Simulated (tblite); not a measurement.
**C4H7NO: saddle-point search**

- system: C4H7NO, SMILES C=CC(=O)NC
- method: GFN2-xTB saddle search (eigenvector following) and harmonic vibrations, gas phase (tblite 0.8.0)

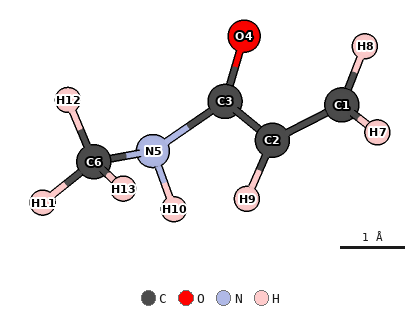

*The structure as given in the input (ball-and-stick view, seen at a tilt; atoms are numbered from 1 in the order of the input).*

## The input
```
{"job": {"xc": "GFN2-xTB", "basis": "xTB", "kind": "saddle"}, "charge": 0, "multiplicity": 1}
C      2.445791     0.672037     0.154290
C      1.412368    -0.114420    -0.120550
C      0.106262     0.072845     0.537889
O     -0.131212     0.921463     1.360263
N     -0.872317    -0.875266     0.076575
C     -0.454698    -2.252325     0.330325
H      3.405962     0.553942    -0.318575
H      2.344024     1.467737     0.875318
H      1.461865    -0.922681    -0.833857
H     -0.975590    -0.754259    -0.929445
H     -1.201214    -2.922589    -0.090463
H     -0.415532    -2.401634     1.409308
H      0.527821    -2.491410    -0.093557
```

The first line tells a small driver script what to run in tblite; the rest is the geometry in Å.

Launch command:
```bash
OMP_NUM_THREADS=1 python <driver script> task.json out
```

## What the program printed
```
step      E/eV     max force
  0    -518.55352   0.5912
  1    -518.59754   0.3342
  2    -518.62492   0.1505
  3    -518.62871   0.3036
  4    -518.62853   0.0640
  5    -518.62819   0.1762
  6    -518.62913   0.0173
  7    -518.62930   0.0190
  8    -518.62932   0.0068
  9    -518.62932   0.0014
lowest wavenumbers (cm-1): -196.6 66.2 172.7 232.4 268.8 436.9
```

## Trajectory as extended XYZ (Å, eV, eV/Å), 10 frames, from step=0 to step=9
```
13
Properties=species:S:1:pos:R:3:forces:R:3 step=0 energy=-518.55352
C     2.4458    0.6720    0.1543    0.0360  -0.0490  -0.0570
C     1.4124   -0.1144   -0.1206    0.3840   0.3250   0.1410
C     0.1063    0.0728    0.5379   -0.1280   0.1570   0.1340
O    -0.1312    0.9215    1.3603   -0.0470  -0.4530  -0.3770
N    -0.8723   -0.8753    0.0766   -0.1590  -0.1000   0.1200
C    -0.4547   -2.2523    0.3303   -0.1580   0.1220   0.1130
H     3.4060    0.5539   -0.3186    0.0200   0.0250  -0.0270
H     2.3440    1.4677    0.8753   -0.0140  -0.0390   0.0030
H     1.4619   -0.9227   -0.8339    0.2300   0.1330  -0.1410
H    -0.9756   -0.7543   -0.9294   -0.1060   0.0860   0.0560
H    -1.2012   -2.9226   -0.0905   -0.0030   0.0140   0.0110
H    -0.4155   -2.4016    1.4093   -0.0040  -0.0090  -0.0280
H     0.5278   -2.4914   -0.0936   -0.0510  -0.2120   0.0540
13
Properties=species:S:1:pos:R:3:forces:R:3 step=1 energy=-518.59754
C     2.4590    0.6739    0.1709   -0.0220  -0.0380  -0.0250
C     1.4245   -0.0935   -0.1525    0.2610   0.1970   0.0690
C     0.1098    0.0690    0.5064   -0.0680   0.0820   0.0710
O    -0.1347    0.9158    1.3254   -0.0260  -0.2540  -0.2130
N    -0.8726   -0.8859    0.0746   -0.0890  -0.0580   0.0380
C    -0.4622   -2.2586    0.3459   -0.0960   0.0590   0.0660
H     3.4232    0.5771   -0.2993    0.0030   0.0180  -0.0140
H     2.3532    1.4308    0.9339   -0.0080  -0.0610  -0.0350
H     1.4853   -0.8630   -0.9106    0.1380   0.1250  -0.0430
H    -1.0145   -0.7727   -0.9275   -0.0570   0.0460   0.0610
H    -1.2211   -2.9308   -0.0497    0.0060   0.0150   0.0110
H    -0.4086   -2.3883    1.4269    0.0000  -0.0050  -0.0250
H     0.5122   -2.5203   -0.0870   -0.0430  -0.1270   0.0370
13
Properties=species:S:1:pos:R:3:forces:R:3 step=2 energy=-518.62492
C     2.4734    0.6979    0.1839   -0.0180  -0.0040   0.0060
C     1.4538   -0.0727   -0.1740    0.0690   0.0370  -0.0210
C     0.1259    0.0521    0.4808    0.0180   0.0110   0.0040
O    -0.1286    0.8838    1.3089    0.0050  -0.0350  -0.0250
N    -0.8629   -0.8976    0.0610   -0.0100  -0.0640  -0.0310
C    -0.4890   -2.2725    0.3577   -0.0310  -0.0690   0.0060
H     3.4434    0.6341   -0.2824   -0.0310   0.0070   0.0120
H     2.3480    1.4246    0.9728    0.0060  -0.0450  -0.0430
H     1.5447   -0.8122   -0.9613    0.0280   0.0930   0.0350
H    -1.0274   -0.7913   -0.9373   -0.0090   0.0080   0.0210
H    -1.2927   -2.9307    0.0202    0.0950   0.0860   0.0390
H    -0.3908   -2.3698    1.4406    0.0050  -0.0070  -0.0860
H     0.4557   -2.5923   -0.1133   -0.1250  -0.0170   0.0820
13
Properties=species:S:1:pos:R:3:forces:R:3 step=3 energy=-518.62871
C     2.4815    0.7015    0.1960    0.0180  -0.0080  -0.0130
C     1.4709   -0.0810   -0.1575   -0.0060  -0.0160   0.0130
C     0.1308    0.0600    0.4679   -0.0540   0.0230   0.0490
O    -0.1399    0.9354    1.2468   -0.0010  -0.0540  -0.0980
N    -0.8590   -0.9065    0.0869   -0.0050   0.0730  -0.2590
C    -0.4847   -2.2852    0.3469    0.0180  -0.0690  -0.0200
H     3.4540    0.6382   -0.2627   -0.0010  -0.0010  -0.0030
H     2.3462    1.4370    0.9703   -0.0040   0.0330   0.0440
H     1.5787   -0.8242   -0.9342    0.0040  -0.0180  -0.0270
H    -1.1053   -0.7785   -0.8978    0.0520  -0.0070   0.2990
H    -1.3071   -2.9267    0.0280    0.0640   0.0350   0.0370
H    -0.3502   -2.3998    1.4235   -0.0020  -0.0090  -0.0550
H     0.4376   -2.6167   -0.1566   -0.0820   0.0180   0.0330
13
Properties=species:S:1:pos:R:3:forces:R:3 step=4 energy=-518.62853
C     2.4801    0.7004    0.1937   -0.0430  -0.0120   0.0070
C     1.4631   -0.0647   -0.1840    0.0470   0.0140  -0.0080
C     0.1309    0.0541    0.4649    0.0130  -0.0210  -0.0150
O    -0.1308    0.9022    1.2735   -0.0110   0.0180   0.0200
N    -0.8577   -0.9058    0.0682    0.0150  -0.0120   0.0050
C    -0.4923   -2.2820    0.3618    0.0030   0.0030  -0.0090
H     3.4514    0.6472   -0.2696   -0.0130   0.0020   0.0050
H     2.3510    1.4114    0.9962    0.0020  -0.0430  -0.0420
H     1.5612   -0.7867   -0.9856    0.0050   0.0520   0.0370
H    -1.0573   -0.7964   -0.9216   -0.0070   0.0040  -0.0200
H    -1.3045   -2.9291    0.0364   -0.0050   0.0030   0.0020
H    -0.3807   -2.3813    1.4405    0.0030   0.0050   0.0130
H     0.4392   -2.6158   -0.1167   -0.0100  -0.0140   0.0040
13
Properties=species:S:1:pos:R:3:forces:R:3 step=5 energy=-518.62819
C     2.4817    0.6998    0.2053   -0.0290  -0.0160  -0.0080
C     1.4641   -0.0540   -0.1907    0.0060   0.0180   0.0140
C     0.1287    0.0557    0.4534    0.0080   0.0160   0.0150
O    -0.1411    0.9022    1.2619    0.0070  -0.0180  -0.0080
N    -0.8530   -0.9102    0.0561    0.0020  -0.0240   0.0380
C    -0.4923   -2.2844    0.3635   -0.0160  -0.0890   0.0230
H     3.4551    0.6487   -0.2520    0.0110  -0.0020  -0.0080
H     2.3518    1.3981    1.0161   -0.0070  -0.0010   0.0050
H     1.5652   -0.7627   -1.0011    0.0030  -0.0040  -0.0070
H    -1.0540   -0.8073   -0.9333   -0.0030   0.0000  -0.0450
H    -1.3315   -2.9286    0.0855    0.1380   0.0990   0.0470
H    -0.3369   -2.3605    1.4432   -0.0130  -0.0080  -0.1450
H     0.4157   -2.6433   -0.1505   -0.1060   0.0290   0.0780
13
Properties=species:S:1:pos:R:3:forces:R:3 step=6 energy=-518.62913
C     2.4810    0.6953    0.2010   -0.0130  -0.0050   0.0020
C     1.4619   -0.0599   -0.1880    0.0140   0.0050  -0.0010
C     0.1278    0.0576    0.4571    0.0020  -0.0030  -0.0020
O    -0.1392    0.9109    1.2590   -0.0020   0.0010   0.0020
N    -0.8566   -0.9083    0.0658    0.0040  -0.0020   0.0000
C    -0.4883   -2.2825    0.3630    0.0000  -0.0020  -0.0010
H     3.4529    0.6430   -0.2607   -0.0030   0.0000   0.0020
H     2.3535    1.3961    1.0109    0.0000  -0.0120  -0.0110
H     1.5595   -0.7714   -0.9973    0.0020   0.0140   0.0100
H    -1.0655   -0.8009   -0.9225   -0.0010   0.0000  -0.0030
H    -1.3079   -2.9296    0.0560    0.0030   0.0040   0.0040
H    -0.3598   -2.3734    1.4410    0.0020   0.0020  -0.0030
H     0.4343   -2.6235   -0.1277   -0.0070  -0.0030   0.0020
13
Properties=species:S:1:pos:R:3:forces:R:3 step=7 energy=-518.62930
C     2.4808    0.6907    0.2080   -0.0070  -0.0040  -0.0010
C     1.4599   -0.0555   -0.1927    0.0070   0.0040   0.0020
C     0.1245    0.0603    0.4498    0.0010   0.0000   0.0000
O    -0.1457    0.9146    1.2497    0.0000   0.0000   0.0000
N    -0.8567   -0.9096    0.0610    0.0000  -0.0020   0.0010
C    -0.4852   -2.2815    0.3642   -0.0020  -0.0100   0.0050
H     3.4544    0.6386   -0.2501   -0.0010   0.0000   0.0000
H     2.3534    1.3834    1.0244    0.0000  -0.0030  -0.0030
H     1.5575   -0.7593   -1.0082    0.0010   0.0030   0.0020
H    -1.0676   -0.8067   -0.9273    0.0000   0.0000   0.0000
H    -1.3133   -2.9293    0.0808    0.0150   0.0100   0.0060
H    -0.3345   -2.3620    1.4406   -0.0020   0.0000  -0.0180
H     0.4261   -2.6303   -0.1426   -0.0110   0.0010   0.0070
13
Properties=species:S:1:pos:R:3:forces:R:3 step=8 energy=-518.62932
C     2.4808    0.6874    0.2096   -0.0060  -0.0030   0.0000
C     1.4579   -0.0534   -0.1958    0.0060   0.0030   0.0010
C     0.1227    0.0619    0.4474    0.0000   0.0000   0.0000
O    -0.1477    0.9169    1.2465    0.0000   0.0000   0.0000
N    -0.8575   -0.9098    0.0607    0.0000   0.0000   0.0000
C    -0.4832   -2.2806    0.3657   -0.0010   0.0040  -0.0010
H     3.4543    0.6351   -0.2483    0.0000   0.0000   0.0000
H     2.3550    1.3755    1.0302    0.0000  -0.0030  -0.0030
H     1.5537   -0.7529   -1.0153    0.0000   0.0030   0.0030
H    -1.0691   -0.8088   -0.9277    0.0000   0.0000   0.0000
H    -1.3090   -2.9303    0.0827   -0.0040  -0.0030  -0.0010
H    -0.3331   -2.3597    1.4416    0.0010   0.0010   0.0040
H     0.4288   -2.6280   -0.1396    0.0040  -0.0010  -0.0030
13
Properties=species:S:1:pos:R:3:forces:R:3 step=9 energy=-518.62932
C     2.4807    0.6882    0.2094    0.0010   0.0000   0.0000
C     1.4585   -0.0539   -0.1949    0.0000   0.0000   0.0000
C     0.1231    0.0615    0.4478    0.0000   0.0000   0.0000
O    -0.1474    0.9162    1.2471    0.0000   0.0000   0.0000
N    -0.8573   -0.9098    0.0605    0.0000   0.0000   0.0000
C    -0.4837   -2.2808    0.3652    0.0000  -0.0010   0.0000
H     3.4543    0.6360   -0.2483    0.0000   0.0000   0.0000
H     2.3543    1.3774    1.0288    0.0000   0.0000   0.0000
H     1.5550   -0.7544   -1.0133    0.0000   0.0000   0.0000
H    -1.0685   -0.8084   -0.9280    0.0000   0.0000   0.0000
H    -1.3108   -2.9299    0.0837    0.0010   0.0010   0.0000
H    -0.3319   -2.3596    1.4410    0.0000   0.0000  -0.0010
H     0.4273   -2.6292   -0.1416   -0.0010   0.0000   0.0010
```

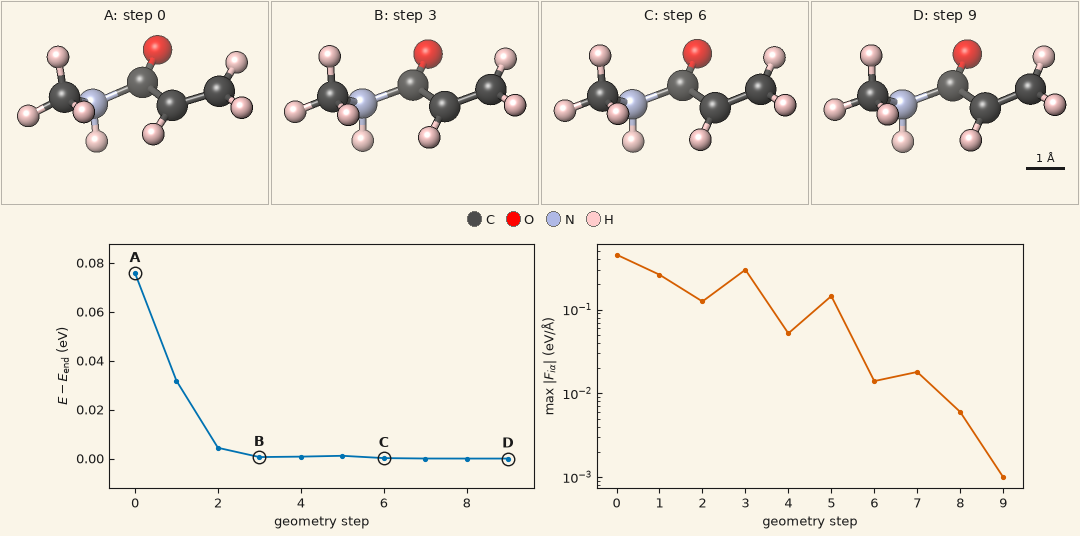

*Frames of the saddle-point search (ball-and-stick view, seen at a tilt) above the curves, on which the letters mark them (steps are counted from 0).*

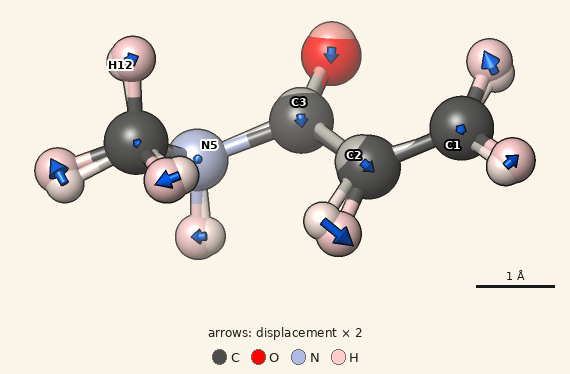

*Start (faint) and end (solid) with the displacements as blue arrows, magnified 2 times (ball-and-stick view, seen at a tilt). The two geometries are laid on each other by the best rigid fit.*

H9 moves most after the best rigid fit: 0.26 Å. By element the largest moves are H 0.26 Å, O 0.11 Å, C 0.11 Å, N 0.04 Å. Among the contacts that change: C2–C3 1.475 → 1.486 Å, N5–C6 1.461 → 1.453 Å, C3–N5 1.439 → 1.433 Å, C3–O4 1.205 → 1.201 Å. Among the angles that change: C2–C3–N5 112.1° → 116.4°, O4–C3–N5 123.3° → 120.5°, C6–N5–H10 108.2° → 110.6°. Over 9 geometry steps the energy falls by 0.076 eV. The largest force component goes from 0.45 to 0.001 eV/Å. (Atoms are counted from 1 in the order of the input.)

## Key numbers

```csv
quantity,value
outcome,converged
total energy,−518.6293 eV
point group,C1
hardware,"1 CPU thread, shared host"
wall time,1.2 s
peak memory,0.19 GiB
```

Hardware used: one thread of Intel Xeon 6975P-C. The machine was shared with other jobs.
